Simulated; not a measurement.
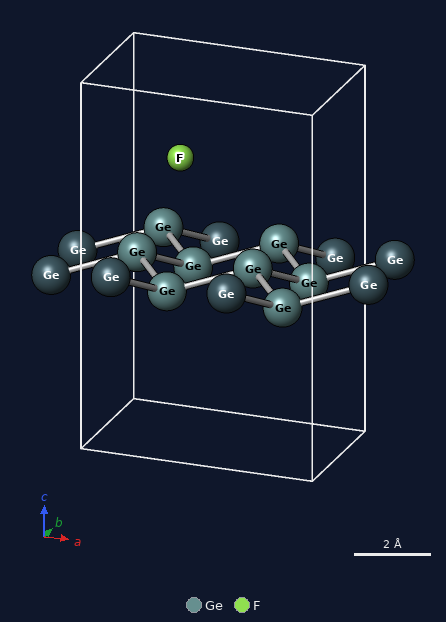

Figure 1. The input geometry (ball-and-stick view of the cell of the calculation, with the vacuum cut short, seen slightly off an axis; neighbours outside the cell are drawn fainter). An atom can appear more than once, as a periodic image.

# Single-point calculation, with input and output: Ge₈F (part 1 of 2)

- system: Ge₈F (slab, 9 atoms in the cell)
- method: DFT PBE+D3(BJ), scalar-relativistic, plane waves, PAW, PAW set soft_1, spin-polarised

Figures and captions count atoms from 1; the log counts them from 0 in places.

What the program printed:
```
Engine: dft, aarch64-unknown-linux-gnu
Pseudopotentials: kind: paw
Pseudopotential: Ge, paw, valence charge 14, recommended cutoff 420 eV (normal), [file]
Pseudopotential: F, paw, valence charge 7, recommended cutoff 420 eV (normal), [file]
Functional definition: PBE
  parameter kappa = 0.804
  parameter beta = 0.06672455060314922
  exchange = pbe_x(kappa = kappa, mu = beta*pi^2/3)
  correlation = pbe_c(beta = beta)
Crystal: 9 atoms, lattice volume = 996.918 Å³
Basis set: ecut = 420 eV, 19589 PW (Γ), exchange–correlation on 108×108×240 points (8 copies of the dense FFT grid, shifted against one another)
Bands: 72, of which v1, the nominal top of the filled ones, is band 60 counted from 1 (59 counted from 0)
Symmetry: 1 space group operations
k-points: 20 of 36 (time reversal used)
Non-local potential: Ge, projectors of the file, l = 0: 2, l = 1: 2, l = 2: 3, l = 3: 1
Non-local potential: F, projectors of the file, l = 0: 2, l = 1: 2, l = 2: 1
PAW form: soft (Blöchl's): semilocal exchange-correlation on the pseudo side does not see the compensation charge
PAW one-centre angular grid: Ge, 590 points (default); XC on 64 Gauss nodes
PAW one-centre angular grid: F, 110 points (default); XC on 64 Gauss nodes
Starting moments: Σ|m| = 1 μB on 1 of 9 sites
Initial wavefunctions: pseudopotential atomic-orbital guess
Functional: x = pbe(κ = 0.804, μ = 0.2195149727645171), c = pbe(β = 0.06672455060314922)
SCF iter   1: F=—  HF=-35166.405940 eV  |F-HF|=—  |Δ(HF+E_count)|=         —  Δρ=2.35e-2 (↑7.02e-3 ↓2.35e-2)  dr2=9.56e0  dr2_m=1.14e0  M=0.015 μB ∫|m|=0.151 μB  β_m=0.30  ethr=3.10e-3  p=-0.000 e·Å  D=-7.76e-7 V/Å  ΔV_dip=0.00 eV  dr2_dipole=4.88e-1  V_vac-E_F(+/−)=6.26/6.26 eV  ⟨swp⟩=7.9  Hψ=11524  notcnv=0  defer=7
efield: sawtooth ramp at fractional position 0.7860 (placed from the atoms, in the widest stretch of the axis that holds none; the zero of the levels goes with the place), width 0.0400; the density the first Hamiltonian is built on has a dipole p = -0.000 e·Å; the dipole correction subtracts the counter field D = -7.76e-7 V/Å, which shifts the + side's vacuum level by +0.00 eV against the − side's; the planar-averaged density in the ramp window peaks in size at 6.4e-7 e/Å³
preconditioner: auto → Resta (q_TF=auto, 1.914 Å⁻¹)  ε∞=1.8  [insulator: Δε(μ)=0.168 eV  Ē_g=8.185 eV  σ=0.100 eV  W_gap=0.53  n_scr=124 (ndim 8)  ℏωp=7.2 eV  f_vac=0.710  D(μ)=1.78/eV (n_scr^D=2)  ε∞_Penn≈1.8  vacuum switching on, ρ_ref=4.9e-3 e/Å³]
spin=Collinear: Resta preconditioning applied to the charge; magnetization (m = ρ↑ − ρ↓) channel mixes plain (no charge-response kernel on spin).
SCF iter   2: F=—  HF=-35164.216865 eV  |F-HF|=—  |Δ(HF+E_count)|=    2.19e0  Δρ=9.81e-3 (↑9.81e-3 ↓7.13e-3)  dr2=1.51e0  dr2_m=2.62e-1  M=0.304 μB ∫|m|=0.433 μB  β_m=0.30  ethr=3.10e-3  p=-0.457 e·Å  D=-8.29e-2 V/Å  ΔV_dip=1.47 eV  dr2_dipole=2.12e-3  V_vac-E_F(+/−)=6.84/5.36 eV  ⟨swp⟩=3.0  Hψ=4706  notcnv=0  defer=170  κ⁻¹=1.0e0(r=1)
preconditioner: auto → LDOS  [metal: Δε(μ)=0.011 eV  Ē_g=7.530 eV  σ=0.100 eV  W_gap=0.06  n_scr=124 (ndim 8)  ℏωp=7.2 eV  f_vac=0.714  D(μ)=3.48/eV (n_scr^D=4)]
spin=Collinear: LDOS preconditioning applied to the charge; magnetization (m = ρ↑ − ρ↓) channel mixes plain (no charge-response kernel on spin).
SCF iter   3: F=—  HF=-35164.062244 eV  |F-HF|=—  |Δ(HF+E_count)|=   1.55e-1  Δρ=6.77e-3 (↑6.09e-3 ↓6.77e-3)  dr2=8.33e-1  dr2_m=2.32e-1  M=0.191 μB ∫|m|=0.303 μB  β_m=0.30  ethr=1.27e-3  p=-0.455 e·Å  D=-8.26e-2 V/Å  ΔV_dip=1.47 eV  dr2_dipole=1.25e-2  V_vac-E_F(+/−)=6.77/5.30 eV  ⟨swp⟩=2.0  Hψ=3736  notcnv=0  defer=170  κ⁻¹=1.7e-2(r=2)
SCF iter   4: F=—  HF=-35164.330857 eV  |F-HF|=—  |Δ(HF+E_count)|=   2.69e-1  Δρ=1.57e-2 (↑7.36e-3 ↓1.57e-2)  dr2=7.51e0  dr2_m=2.09e-1  M=0.875 μB ∫|m|=0.979 μB  β_m=1.00  ethr=7.00e-4  p=-0.682 e·Å  D=-1.24e-1 V/Å  ΔV_dip=2.20 eV  dr2_dipole=4.49e-1  V_vac-E_F(+/−)=6.47/4.27 eV  ⟨swp⟩=2.9  Hψ=4283  notcnv=0  defer=189  κ⁻¹=5.5e-3(r=3)
SCF iter   5: F=—  HF=-35163.827498 eV  |F-HF|=—  |Δ(HF+E_count)|=   5.03e-1  Δρ=6.08e-3 (↑6.08e-3 ↓3.03e-3)  dr2=2.03e-1  dr2_m=1.57e-1  M=0.622 μB ∫|m|=0.732 μB  β_m=0.30  ethr=7.00e-4  p=-0.561 e·Å  D=-1.02e-1 V/Å  ΔV_dip=1.81 eV  dr2_dipole=8.03e-3  V_vac-E_F(+/−)=6.57/4.76 eV  ⟨swp⟩=2.0  Hψ=4155  notcnv=0  defer=192  κ⁻¹=4.1e-4(r=4)
SCF iter   6: F=—  HF=-35163.863643 eV  |F-HF|=—  |Δ(HF+E_count)|=   3.61e-2  Δρ=4.79e-3 (↑4.79e-3 ↓3.22e-3)  dr2=4.66e-2  dr2_m=1.38e-1  M=0.532 μB ∫|m|=0.643 μB  β_m=0.30  ethr=1.71e-4  p=-0.556 e·Å  D=-1.01e-1 V/Å  ΔV_dip=1.80 eV  dr2_dipole=8.95e-4  V_vac-E_F(+/−)=6.58/4.78 eV  ⟨swp⟩=1.0  Hψ=3273  notcnv=0  defer=195  κ⁻¹=4.9e-5(r=5)
SCF iter   7: F=—  HF=-35163.898319 eV  |F-HF|=—  |Δ(HF+E_count)|=   3.47e-2  Δρ=4.77e-3 (↑3.34e-3 ↓4.77e-3)  dr2=2.74e-2  dr2_m=1.50e-1  M=0.387 μB ∫|m|=0.506 μB  β_m=0.30  ethr=3.92e-5  p=-0.554 e·Å  D=-1.01e-1 V/Å  ΔV_dip=1.79 eV  dr2_dipole=2.15e-3  V_vac-E_F(+/−)=6.59/4.81 eV  ⟨swp⟩=2.0  Hψ=3190  notcnv=0  defer=195  κ⁻¹=5.9e-6(r=6)
SCF iter   8: F=—  HF=-35163.920118 eV  |F-HF|=—  |Δ(HF+E_count)|=   2.18e-2  Δρ=3.80e-3 (↑2.58e-3 ↓3.80e-3)  dr2=2.01e-2  dr2_m=9.22e-2  M=0.360 μB ∫|m|=0.472 μB  β_m=0.30  ethr=2.30e-5  p=-0.566 e·Å  D=-1.03e-1 V/Å  ΔV_dip=1.83 eV  dr2_dipole=1.47e-3  V_vac-E_F(+/−)=6.61/4.78 eV  ⟨swp⟩=2.0  Hψ=3074  notcnv=0  defer=195  κ⁻¹=4.3e-6(r=7)
SCF iter   9: F=—  HF=-35163.933898 eV  |F-HF|=—  |Δ(HF+E_count)|=   1.38e-2  Δρ=3.33e-3 (↑1.93e-3 ↓3.33e-3)  dr2=2.89e-2  dr2_m=6.31e-2  M=0.325 μB ∫|m|=0.430 μB  β_m=0.30  ethr=1.69e-5  p=-0.576 e·Å  D=-1.04e-1 V/Å  ΔV_dip=1.86 eV  dr2_dipole=1.79e-3  V_vac-E_F(+/−)=6.63/4.78 eV  ⟨swp⟩=2.0  Hψ=2987  notcnv=0  defer=195  κ⁻¹=2.1e-7(r=8)
SCF iter  10: F=—  HF=-35163.941936 eV  |F-HF|=—  |Δ(HF+E_count)|=   8.04e-3  Δρ=2.87e-3 (↑1.44e-3 ↓2.87e-3)  dr2=3.02e-2  dr2_m=4.23e-2  M=0.296 μB ∫|m|=0.396 μB  β_m=0.30  ethr=1.69e-5  p=-0.580 e·Å  D=-1.05e-1 V/Å  ΔV_dip=1.87 eV  dr2_dipole=1.87e-3  V_vac-E_F(+/−)=6.65/4.78 eV  ⟨swp⟩=1.5  Hψ=3066  notcnv=0  defer=196  κ⁻¹=3.3e-7(r=8)
SCF iter  11: F=—  HF=-35163.944206 eV  |F-HF|=—  |Δ(HF+E_count)|=   2.27e-3  Δρ=1.42e-3 (↑1.42e-3 ↓1.39e-3)  dr2=6.60e-4  dr2_m=1.76e-2  M=0.315 μB ∫|m|=0.406 μB  β_m=1.00  ethr=1.69e-5  p=-0.596 e·Å  D=-1.08e-1 V/Å  ΔV_dip=1.92 eV  dr2_dipole=8.15e-6  V_vac-E_F(+/−)=6.67/4.75 eV  ⟨swp⟩=1.7  Hψ=3130  notcnv=0  defer=196  κ⁻¹=2.5e-7(r=8)
SCF iter  12: F=—  HF=-35163.948861 eV  |F-HF|=—  |Δ(HF+E_count)|=   4.66e-3  Δρ=9.12e-4 (↑3.99e-4 ↓9.12e-4)  dr2=6.15e-3  dr2_m=3.71e-3  M=0.256 μB ∫|m|=0.338 μB  β_m=0.30  ethr=5.55e-7  p=-0.596 e·Å  D=-1.08e-1 V/Å  ΔV_dip=1.92 eV  dr2_dipole=3.87e-4  V_vac-E_F(+/−)=6.68/4.76 eV  ⟨swp⟩=2.7  Hψ=3984  notcnv=0  defer=205  κ⁻¹=3.7e-7(r=8)
SCF iter  13: F=—  HF=-35163.950162 eV  |F-HF|=—  |Δ(HF+E_count)|=   1.30e-3  Δρ=6.80e-4 (↑4.14e-4 ↓6.80e-4)  dr2=1.67e-3  dr2_m=2.68e-3  M=0.248 μB ∫|m|=0.326 μB  β_m=1.20  ethr=5.55e-7  p=-0.601 e·Å  D=-1.09e-1 V/Å  ΔV_dip=1.94 eV  dr2_dipole=1.13e-4  V_vac-E_F(+/−)=6.69/4.75 eV  ⟨swp⟩=2.0  Hψ=3503  notcnv=0  defer=205
Mixer restart at iter 13: flushing history
spin-set hold released at iteration 13 (site moments contracting): the magnetisation degrees of freedom join the quasi-Newton model from the next iteration; the mixer history was flushed
SCF iter  14: F=—  HF=-35163.950583 eV  |F-HF|=—  |Δ(HF+E_count)|=   4.21e-4  Δρ=5.05e-4 (↑7.40e-5 ↓5.05e-4)  dr2=3.80e-3  dr2_m=6.08e-4  M=0.211 μB ∫|m|=0.278 μB  β_m=0.49  ethr=5.55e-7  p=-0.601 e·Å  D=-1.09e-1 V/Å  ΔV_dip=1.94 eV  dr2_dipole=2.51e-4  V_vac-E_F(+/−)=6.70/4.76 eV  ⟨swp⟩=2.0  Hψ=3501  notcnv=0  defer=205
density mixer auto → msr1: a metal under ldos (density of states about μ 0.48 of a free-electron gas's, 124 screened modes)
SCF iter  15: F=—  HF=-35163.952138 eV  |F-HF|=—  |Δ(HF+E_count)|=   1.55e-3  Δρ=6.01e-4 (↑1.52e-4 ↓6.01e-4)  dr2=3.22e-3  dr2_m=1.22e-3  M=0.199 μB ∫|m|=0.262 μB  β_m=0.74  ethr=5.55e-7  p=-0.603 e·Å  D=-1.09e-1 V/Å  ΔV_dip=1.95 eV  dr2_dipole=2.04e-4  V_vac-E_F(+/−)=6.71/4.76 eV  ⟨swp⟩=2.0  Hψ=3453  notcnv=0  defer=205
SCF iter  16: F=—  HF=-35163.952852 eV  |F-HF|=—  |Δ(HF+E_count)|=   7.14e-4  Δρ=4.82e-4 (↑1.24e-4 ↓4.82e-4)  dr2=2.12e-3  dr2_m=7.31e-4  M=0.142 μB ∫|m|=0.188 μB  β_m=0.87  ethr=5.55e-7  p=-0.608 e·Å  D=-1.10e-1 V/Å  ΔV_dip=1.96 eV  dr2_dipole=1.19e-4  V_vac-E_F(+/−)=6.72/4.76 eV  ⟨swp⟩=3.0  Hψ=3704  notcnv=0  defer=207
SCF iter  17: F=—  HF=-35163.954816 eV  |F-HF|=—  |Δ(HF+E_count)|=   1.96e-3  Δρ=1.00e-4 (↑1.00e-4 ↓9.73e-5)  dr2=9.96e-5  dr2_m=4.01e-5  M=0.078 μB ∫|m|=0.101 μB  β_m=0.77  ethr=5.55e-7  p=-0.613 e·Å  D=-1.11e-1 V/Å  ΔV_dip=1.98 eV  dr2_dipole=6.64e-7  V_vac-E_F(+/−)=6.73/4.75 eV  ⟨swp⟩=2.6  Hψ=3752  notcnv=0  defer=207
SCF iter  18: F=—  HF=-35163.955164 eV  |F-HF|=—  |Δ(HF+E_count)|=   3.48e-4  Δρ=5.31e-5 (↑5.31e-5 ↓4.90e-5)  dr2=2.18e-6  dr2_m=2.29e-5  M=0.065 μB ∫|m|=0.084 μB  β_m=0.89  ethr=8.37e-8  p=-0.614 e·Å  D=-1.11e-1 V/Å  ΔV_dip=1.98 eV  dr2_dipole=2.25e-8  V_vac-E_F(+/−)=6.74/4.75 eV  ⟨swp⟩=2.0  Hψ=3504  notcnv=0  defer=207
SCF iter  19: F=—  HF=-35163.955272 eV  |F-HF|=—  |Δ(HF+E_count)|=   1.08e-4  Δρ=5.42e-5 (↑5.42e-5 ↓1.95e-5)  dr2=2.14e-5  dr2_m=1.11e-5  M=0.049 μB ∫|m|=0.063 μB  β_m=0.89  ethr=1.83e-9  p=-0.615 e·Å  D=-1.12e-1 V/Å  ΔV_dip=1.98 eV  dr2_dipole=1.22e-6  V_vac-E_F(+/−)=6.74/4.75 eV  ⟨swp⟩=3.3  Hψ=5802  notcnv=0  defer=207
SCF iter  20: F=—  HF=-35163.955319 eV  |F-HF|=—  |Δ(HF+E_count)|=   4.67e-5  Δρ=4.52e-5 (↑4.52e-5 ↓1.48e-5)  dr2=3.60e-5  dr2_m=3.80e-6  M=0.029 μB ∫|m|=0.037 μB  β_m=0.84  ethr=1.83e-9  p=-0.615 e·Å  D=-1.12e-1 V/Å  ΔV_dip=1.99 eV  dr2_dipole=1.86e-6  V_vac-E_F(+/−)=6.74/4.75 eV  ⟨swp⟩=3.6  Hψ=5914  notcnv=0  defer=207
SCF iter  21: F=—  HF=-35163.955338 eV  |F-HF|=—  |Δ(HF+E_count)|=   1.95e-5  Δρ=2.83e-5 (↑2.83e-5 ↓1.86e-5)  dr2=2.33e-5  dr2_m=5.48e-7  M=0.008 μB ∫|m|=0.010 μB  β_m=0.92  ethr=1.83e-9  p=-0.615 e·Å  D=-1.12e-1 V/Å  ΔV_dip=1.99 eV  dr2_dipole=1.54e-6  V_vac-E_F(+/−)=6.74/4.75 eV  ⟨swp⟩=3.8  Hψ=5972  notcnv=0  defer=207
SCF iter  22: F=—  HF=-35163.955336 eV  |F-HF|=—  |Δ(HF+E_count)|=   2.63e-6  Δρ=1.22e-5 (↑1.22e-5 ↓3.48e-6)  dr2=1.34e-6  dr2_m=4.79e-7  M=-0.008 μB ∫|m|=0.010 μB  β_m=0.87  ethr=1.83e-9  p=-0.615 e·Å  D=-1.12e-1 V/Å  ΔV_dip=1.98 eV  dr2_dipole=6.53e-8  V_vac-E_F(+/−)=6.74/4.76 eV  ⟨swp⟩=3.3  Hψ=5708  notcnv=0  defer=207
SCF iter  23: F=—  HF=-35163.955339 eV  |F-HF|=—  |Δ(HF+E_count)|=   3.37e-6  Δρ=5.69e-6 (↑5.69e-6 ↓2.40e-6)  dr2=5.97e-7  dr2_m=4.47e-8  M=-0.002 μB ∫|m|=0.002 μB  β_m=0.88  ethr=1.12e-9  p=-0.615 e·Å  D=-1.12e-1 V/Å  ΔV_dip=1.98 eV  dr2_dipole=3.45e-8  V_vac-E_F(+/−)=6.74/4.76 eV  ⟨swp⟩=3.5  Hψ=5489  notcnv=0  defer=207
SCF iter  24: F=—  HF=-35163.955339 eV  |F-HF|=—  |Δ(HF+E_count)|=   1.68e-7  Δρ=1.22e-6 (↑8.95e-7 ↓1.22e-6)  dr2=8.02e-9  dr2_m=8.64e-9  M=0.001 μB ∫|m|=0.001 μB  β_m=0.94  ethr=8.40e-11  p=-0.615 e·Å  D=-1.12e-1 V/Å  ΔV_dip=1.98 eV  dr2_dipole=4.36e-11  V_vac-E_F(+/−)=6.74/4.76 eV  ⟨swp⟩=14.2  Hψ=14917  notcnv=0
SCF iter  25: F=—  HF=-35163.955339 eV  |F-HF|=—  |Δ(HF+E_count)|=   4.33e-8  Δρ=1.14e-6 (↑1.14e-6 ↓9.85e-7)  dr2=4.21e-8  dr2_m=6.08e-10  M=0.000 μB ∫|m|=0.000 μB  β_m=0.94  ethr=6.74e-12  p=-0.615 e·Å  D=-1.12e-1 V/Å  ΔV_dip=1.98 eV  dr2_dipole=2.30e-9  V_vac-E_F(+/−)=6.74/4.76 eV  ⟨swp⟩=5.3  Hψ=9076  notcnv=0
SCF iter  26: F=-35163.955339 eV  HF=-35163.955339 eV  |F-HF|=6.40e-9  |Δ(HF+E_count)|=   2.28e-9  Δρ=4.23e-7 (↑3.86e-7 ↓4.23e-7)  dr2=7.18e-9  dr2_m=9.57e-11  M=-0.000 μB ∫|m|=0.000 μB  ethr=6.74e-12  p=-0.615 e·Å  D=-1.12e-1 V/Å  ΔV_dip=1.98 eV  dr2_dipole=4.04e-10  V_vac-E_F(+/−)=6.74/4.76 eV  ⟨swp⟩=5.7  Hψ=7086  notcnv=0
SCF 1 converged in 26 iterations: F = -35163.955339 eV  dr2 = 7.18e-9
  greatest PAW one-centre occupation: 0.998 electrons in one spin orbital (limit 2), on the Ge atom at site 1 (counted from 0), in its partial waves of l = 2
```

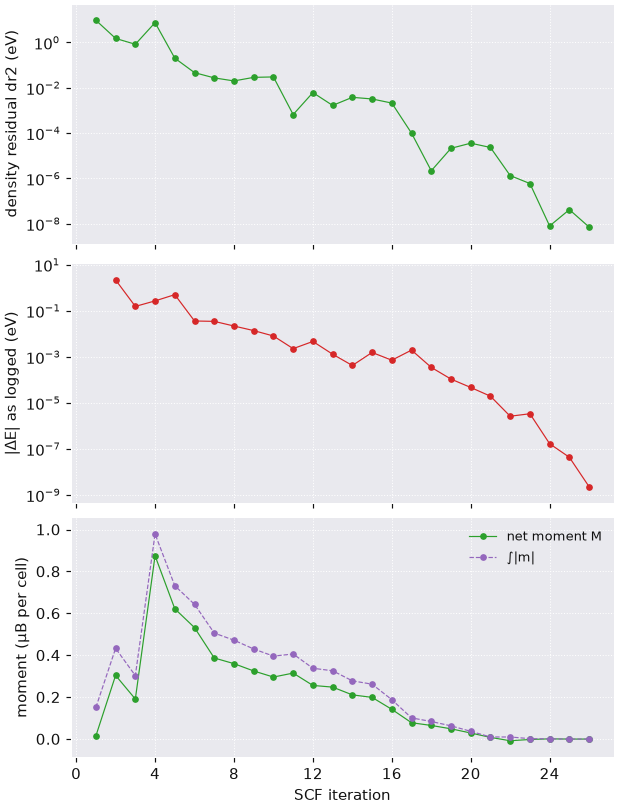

Figure 2. Convergence of the self-consistent field: density residual dr2, size of the energy change and magnetic moment against the SCF iteration. The residual falls unevenly and jumps up by a factor of two or more 5 times on the way down. The net moment starts and ends at 0.0 μB per cell, with excursions between 0.0 and 0.9 on the way, and ∫|m| falls to zero.

Time and hardware: a run of the PBE+D3(BJ) single point behind this (9 atoms in its input) needed 94 s on 2 threads of AMD EPYC 9R45 (Zen 5), with a peak memory of 2.4 GiB. Command: `dft run input.yaml --threads 2 --pin off --max-ram 6144MiB --backend cpu --events-out ev --progress --plain --runs-dir out`. The host was shared, so the time is rough. The program was a development build.
